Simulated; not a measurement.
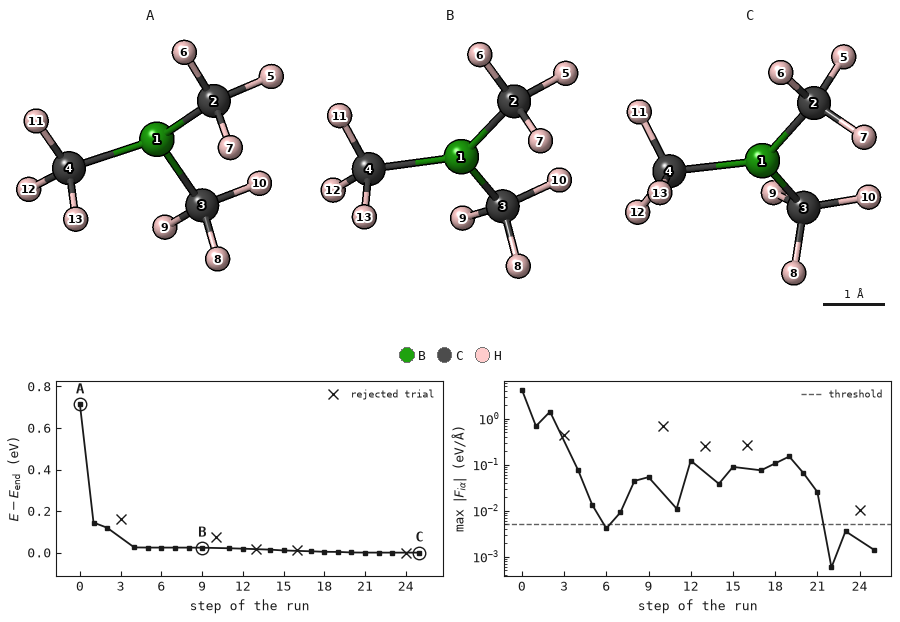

Frames of a relaxation of C3H9B, marked on the history of the run. A ball-and-stick model, seen from a free direction.



Level of theory: RKS PBE0-D4/def2-TZVP.

Input file:
```yaml
crystal:
  periodic: [false, false, false]
  atoms:
    - {symbol: B, position_ang: [-0.023144, -0.092952, -0.037397]}
    - {symbol: C, position_ang: [0.767951, -1.125360, 0.921473]}
    - {symbol: C, position_ang: [0.522070, -0.064482, -1.558279]}
    - {symbol: C, position_ang: [-1.631742, -0.192390, 0.079447]}
    - {symbol: H, position_ang: [1.858229, -0.991444, 0.904196]}
    - {symbol: H, position_ang: [0.450787, -1.078878, 1.972259]}
    - {symbol: H, position_ang: [0.584806, -2.154423, 0.595754]}
    - {symbol: H, position_ang: [0.318555, -1.022764, -2.047038]}
    - {symbol: H, position_ang: [0.041904, 0.701904, -2.182009]}
    - {symbol: H, position_ang: [1.607411, 0.088947, -1.631871]}
    - {symbol: H, position_ang: [-2.001432, -0.121121, 1.111528]}
    - {symbol: H, position_ang: [-2.161735, 0.568609, -0.509527]}
    - {symbol: H, position_ang: [-1.975643, -1.160650, -0.298442]}
basis:
  gaussian: {orbitals: def2-TZVP}
hamiltonian: {xc: pbe0, dispersion: d4}
relax: {f_tol: 0.005, max_steps: 200}
```

Launched with:
```bash
dft run in.yaml --threads 8 --pin off --events-out ev --progress --plain --max-ram 19148MiB
```

**What happens along the run?**

The largest moves after the best rigid fit, 0.63 Å, are those of H7, H8 and H13. Largest moves by element: H 0.63 Å, B 0.46 Å, C 0.06 Å. Among the contacts that change: B1–C2 1.616 → 1.569 Å, C2–H6 1.099 → 1.092 Å. Bond angles that change, for instance: C2–B1–C3 113.9° → 120.0°, B1–C3–H9 113.5° → 109.7°, B1–C2–H5 113.5° → 109.7°. Over 20 accepted moves (25 points after the start) the energy falls by 0.713 eV. The largest force component goes from 4.3 to 0.0014 eV/Å. The line search rejected the trial steps at points 3, 10, 13, 16, 24 of the run, counted from 0. The forces were under the threshold at step 6 (counted from 0), but the run went on from there. From step 0 to 9: B1 moves most (0.38 Å), energy −0.690 eV. From step 9 to 25: H atoms move most (0.48 Å), energy −0.024 eV.

The PBE0-D4/def2-TZVP relaxation behind this (13 atoms in its input) took 17 s (wall time) on 8 threads of Intel Xeon 6975P-C. The host was shared, and the program was a development build.
